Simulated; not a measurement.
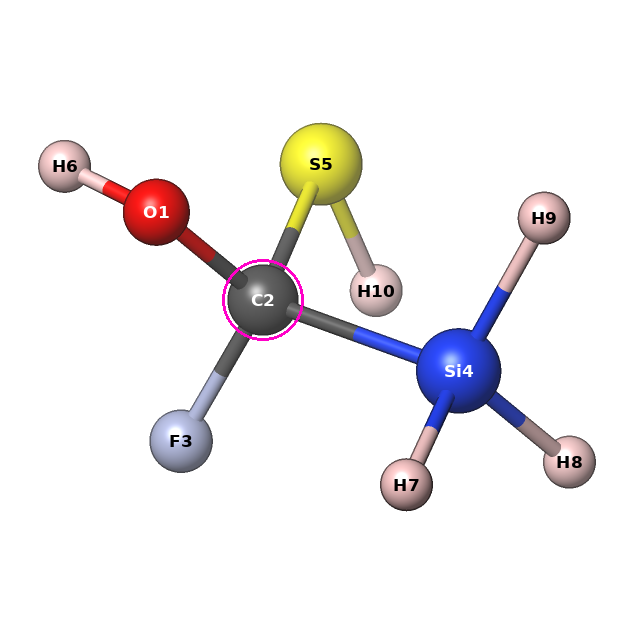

Distant atoms are faded towards the background colour. Circles mark the stereogenic atoms. The computed structure is the end point of a PBE0-D4/def2-TZVP optimisation. No frequency run is at hand to confirm it as a minimum.

**Assign CIP descriptors.**

C2: S (priorities S5 > Si4 > F3 > O1).

**Write the isomeric SMILES.**

O[C@](F)([SiH3])S

Run time: the PBE0-D4/def2-TZVP relaxation behind this (10 atoms in its input) took 22 s of wall time on 4 threads of Arm Neoverse V2. The host was shared, so the time is rough. The program was a development build.
